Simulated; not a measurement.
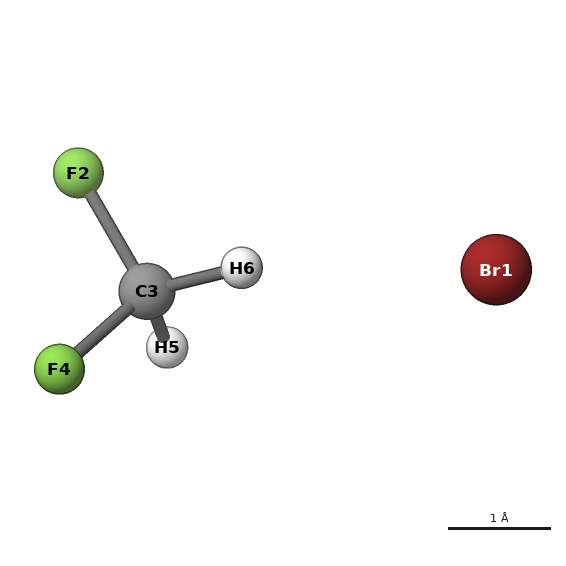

Atoms carry their numbers in the input. Charge −1, singlet. Computed geometry: PBE-D4/def2-SVPD optimisation. No frequency run is at hand to confirm it as a minimum.

List the bonds and their lengths.

```json
{"bond": "F2–C3", "length (Å)": "1.386", "order": "single"}
{"bond": "C3–F4", "length (Å)": "1.386", "order": "single"}
{"bond": "C3–H5", "length (Å)": "1.110", "order": "single"}
{"bond": "C3–H6", "length (Å)": "1.115", "order": "single"}
```

The run behind this (6 atoms in its input) took 5.5 s of wall time on 4 threads of AMD EPYC 9R45. The host was shared, so the time is rough. The program was a development build.
